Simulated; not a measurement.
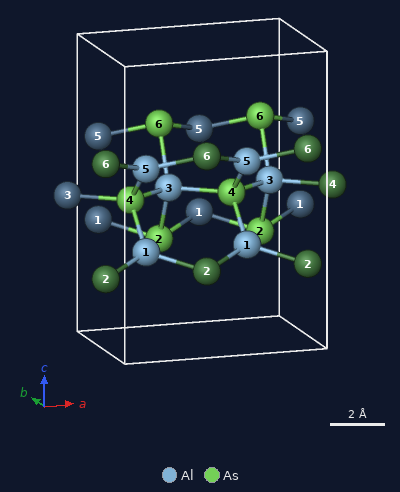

Fig. 1: The structure as given in the input (ball-and-stick view of the 2 × 1 repeat of the cell, with the vacuum cut short, seen slightly off an axis; neighbours outside the cell are drawn fainter; atoms are numbered from 1 in the order of the input). An atom can appear more than once, as a periodic image. Near neighbours in the periodic cell (some may lie outside the picture): Al has 3 As at 2.41 to 2.44 Å; As has 3 Al at 2.41 to 2.48 Å; Al has 4 As at 2.47 to 2.48 Å; As has 4 Al at 2.44 to 2.47 Å.

## Single-point calculation of AlAs

The run: single-point calculation of AlAs (slab, 6 atoms in the cell). Method and program: DFT, LDA, all-electron LAPW, scalar-relativistic.

It belongs to a series of runs on one base structure; here: no images along the normal, LAPW.

### Input
```yaml
crystal:
  lattice:
    - [3.9798385303, 0.0, 0.0]
    - [0.0, 5.6283416255, 0.0]
    - [0.0, 0.0, 19.9798]
  atoms:
    - { symbol: Al, position: [0.25, 0.0861596598, 0.4199847613] }
    - { symbol: As, position: [0.75, 0.8710085613, 0.3894047102] }
    - { symbol: Al, position: [0.75, 0.6725444599, 0.5000014075] }
    - { symbol: As, position: [0.25, 0.4131140881, 0.4999991019] }
    - { symbol: Al, position: [0.25, 0.0861595009, 0.5800129566] }
    - { symbol: As, position: [0.75, 0.8710137299, 0.6105970625] }
  periodic: [true, true, false]
kpoints:
  mp_grid: { grid: [8, 6, 1] }
scf:
  occupations: { method: fermi_dirac, width: 0.02 }
hamiltonian:
  xc: lda
  pseudopotentials: { kind: all_electron, lapw: { basis_error: 0.001 } }
output:
  forces: true
  stress: true
  eigenvalues: true
```

Hardware: 2 threads of Intel Xeon (Sapphire Rapids), 32 GiB of memory available, shared host.

Command:
```bash
dft run input.yaml --threads 2 --pin off --max-ram 4096MiB --backend cpu --events-out ev --progress --plain --runs-dir out
```

### The program's output
```
Warning: crystal.periodic: the lattice vector that does not repeat stood 0.000° off the slab's normal, 19.980 Å along it as the deck builds it. The run solves the slab on a vector along the normal, 32.639 Å long, with every atom where it was (on the deck's vector they left 15.56 Å outside them, and the widest stretch free of ions among them is 1.60 Å). A fractional position that the run reports is one of the run's cell, which starts as this one, and not of the deck's: it goes into a deck with that cell's vectors. The slab on that cell runs as it stands in a deck that lists each atom with its symbol and moment, types crystal.periodic and leaves out crystal.checkpoint, crystal.saddle_side, crystal.structure_sha256, crystal.space_group, crystal.setting, crystal.reduce_to_primitive, crystal.supercell, crystal.defects and each atom's wyckoff. Where those keys changed the vectors of the plane, lay the indices of each lattice_plane and lattice_line anew on these rows. Along the normal they count this vector already. An outside_sphere can name other atoms there (type this run's as sites). In the order of the run's atom list the slab is: crystal.lattice: [[3.9798385303, 0.0, 0.0], [0.0, 5.6283416255, 0.0], [0.0, 0.0, 32.63875792096708]]; position: [0.25, 0.08615965980000001, 0.2570934701050998]; position: [0.75, 0.8710085613000002, 0.23837390649770884]; position: [0.75, 0.6725444599, 0.30607562168139335]; position: [0.25, 0.41311408810000005, 0.30607421030945964]; position: [0.25, 0.0861595009, 0.3550546530703676]; position: [0.75, 0.8710137299000001, 0.373776698821633];
Warning: the atoms were moved onto the symmetric positions of the space group found under crystal.symmetry.tolerance 1.0e-5 (fractional; no operation is sought that the atoms, as they stand in a round, miss by more than twice it, and no atom is moved by as much as it), and the run uses the moved positions. Before a round's move an operation carried an atom to 5.62e-5 Å from where it should land, the largest such distance. Atom 2 (counting from 0) moved farthest, by 2.81e-5 Å; the longest move in fractions of the cell, of whichever atom, is 0.26 of the tolerance, in 1 round. To run the atoms as typed, lower crystal.symmetry.tolerance until the operations that they miss are no longer found, or set crystal.symmetry.detect: false (a key that needs symmetry detection or time reversal refuses this as the deck is read). The cell that the run holds for the slab and the positions used, fractions of it, in the order of the run's atom list, to be typed as slab_cell_height_set says: crystal.lattice: [[3.9798385303, 0.0, 0.0], [0.0, 5.6283416255, 0.0], [0.0, 0.0, 32.63875792096708]]; position: [0.25, 0.08615958035000003, 0.2570941685983098]; position: [0.75, 0.8710111456000001, 0.23837336391898162]; position: [0.75, 0.6725444599, 0.3060747600809437]; position: [0.25, 0.41311408810000005, 0.3060747600809437]; position: [0.25, 0.08615958035000004, 0.3550553515635776]; position: [0.75, 0.8710111456000001, 0.3737761562429058];
crystal.periodic: the lattice vector that does not repeat stood 0.000° off the slab's normal, 19.980 Å along it as the deck builds it. The run solves the slab on a vector along the normal, 32.639 Å long, with every atom where it was (on the deck's vector they left 15.56 Å outside them, and the widest stretch free of ions among them is 1.60 Å). A fractional position that the run reports is one of the run's cell, which starts as this one, and not of the deck's: it goes into a deck with that cell's vectors. The slab on that cell runs as it stands in a deck that lists each atom with its symbol and moment, types crystal.periodic and leaves out crystal.checkpoint, crystal.saddle_side, crystal.structure_sha256, crystal.space_group, crystal.setting, crystal.reduce_to_primitive, crystal.supercell, crystal.defects and each atom's wyckoff. Where those keys changed the vectors of the plane, lay the indices of each lattice_plane and lattice_line anew on these rows. Along the normal they count this vector already. An outside_sphere can name other atoms there (type this run's as sites). In the order of the run's atom list the slab is: crystal.lattice: [[3.9798385303, 0.0, 0.0], [0.0, 5.6283416255, 0.0], [0.0, 0.0, 32.63875792096708]]; position: [0.25, 0.08615965980000001, 0.2570934701050998]; position: [0.75, 0.8710085613000002, 0.23837390649770884]; position: [0.75, 0.6725444599, 0.30607562168139335]; position: [0.25, 0.41311408810000005, 0.30607421030945964]; position: [0.25, 0.0861595009, 0.3550546530703676]; position: [0.75, 0.8710137299000001, 0.373776698821633];
LAPW: plane waves up to 8.431 Å⁻¹, error target 1.0e-3 eV per atom; small_component_spin mean_spin; Al in spheres of 1.121 Å, 11 of its electrons in bands, Dirac shells []; As in spheres of 1.288 Å, 23 of its electrons in bands, Dirac shells [] (how accurate: hamiltonian.pseudopotentials.lapw.basis_error, Limitations)
Engine: dft, x86_64-unknown-linux-gnu
Pseudopotentials: kind: all_electron
Pseudopotential: Al, LAPW, valence charge 11, lapw/all_electron/scalar/gaussian/Al, Koelling and Harmon's equation, gaussian nucleus
Pseudopotential: As, LAPW, valence charge 23, lapw/all_electron/scalar/gaussian/As, Koelling and Harmon's equation, gaussian nucleus
Functional definition: SPW92
  exchange = slater_x
  correlation = pw_c
Error: memory limit exceeded: the `scf loop` phase needs 4.24 GiB against the run's memory maximum of 4.00 GiB; largest carriers: full-potential basis 3.29 GiB, unmodelled-tail allowance 0.30 GiB, full-potential band sums 0.21 GiB, wavefunctions 0.15 GiB, density mixer 0.10 GiB; a smaller basis.ecutwfc or, where none is typed, a larger hamiltonian.pseudopotentials.lapw.basis_error lowers the `full-potential` rows, and so do fewer k-points and bands; a spill directory would not be enough: with 20 of 20 wavefunction blocks spilled the largest phase would still need 4.10 GiB
with nothing else changed it takes a maximum of at least 4.24 GiB, with nothing to spare, and 4.67 GiB leaves up to a tenth: --max-ram 4.67GiB where that set the maximum, else more of the term that did, and with no share typed, where 4.67 GiB is over 0.88 of the host's memory or its container's limit, a share of 0.88 or more that holds the maximum too (--max-ram-frac F), where one does; The budget is ten elevenths of this run's memory maximum, which was set by `override`, `--max-ram`. Only more of that lifts it, as far as the next of its terms, where there is one: `probe`, the memory found free on the host or within its container's limit (plus what this process already holds); `hard-limit-fraction`, `--max-ram-frac`'s share of the host's memory or its container's limit, at most the whole. Or run on fewer --threads (every phase holds memory for each worker), or reduce the deck (k-points, bands, cutoff, basis.xc_grid; a resume cannot: its deck is fixed); --dry-run prints the memory plan (there is none under scf.eigensolver.kind: dense, nor of a phonons: deck that is refused for the q-mesh of its integrals; under relax.cell it leaves out what runs after the relaxation; the manual's page Python interface lists what else it leaves out, under The engine at run.memory_plan())
```

### Outcome

- outcome: refused by the program

### What went wrong

The program refused the input: “memory limit exceeded: the `scf loop` phase needs 4.24 GiB against the run's memory maximum of 4.00 GiB; largest carriers: full-potential basis 3.29 GiB, unmodelled-tail allowance 0.30 GiB, full-potential band sums 0.21 GiB, wavefunctions 0.15 GiB, density mixer 0.10 GiB …”

Time and hardware: the run behind this (6 atoms in its input) lasted 0.33 s of wall time on 2 threads of Intel Xeon Platinum 8488C (Sapphire Rapids). The machine was shared, and the program was a development build.
